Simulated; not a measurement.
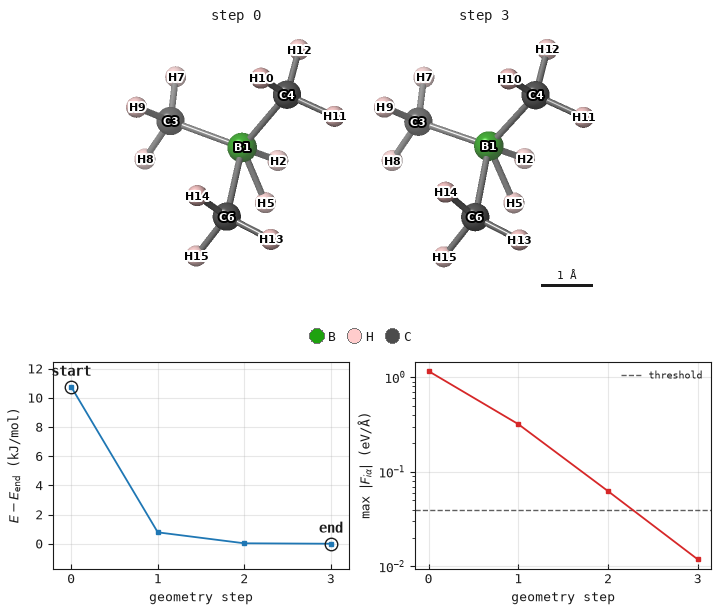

First and last geometry of a constrained relaxation of C₃H₁₁B, with the history of the run. A ball-and-stick model, seen at a tilt.

The reaction that was planned forms B1–C6, H2–H5 and breaks B1–H2, H5–C6 (atoms numbered from 1 in input order).

Theory: RKS PBE0-D4/def2-SVP. (held fixed: the distance between atoms 1 (B) and 6 (C), the distance between atoms 2 (H) and 5 (H), the distance between atoms 1 (B) and 2 (H), the distance between atoms 5 (H) and 6 (C), counting from 1; force threshold 0.04 eV/Å; at most 150 steps)

**Read the history and describe the run.**

It converged. The atom that moves furthest after the best rigid fit is H14 (0.078 Å). Largest moves by element: H 0.078 Å, B 0.049 Å, C 0.020 Å. Among the contacts that change: B1–H5 1.243 → 1.296 Å, B1–C3 1.623 → 1.605 Å, C3–H7 1.089 → 1.102 Å. Bond angles that change, for instance: B1–C6–H14 102.9° → 96.4°, C3–B1–C4 117.2° → 120.7°, B1–C3–H9 111.7° → 109.5°. The energy falls by 10.8 kJ/mol in 3 geometry steps. The largest force component left free by the constraints goes from 1.2 to 0.012 eV/Å.

Time and hardware: the PBE0-D4/def2-SVP run behind this (15 atoms in its input) needed 12 s of wall time on 4 threads of Arm Neoverse N1. The command was `dft run in.yaml --threads 4 --pin off --events-out ev --progress --plain --max-ram 9574MiB`. The host was shared with other jobs. The program was a development build.
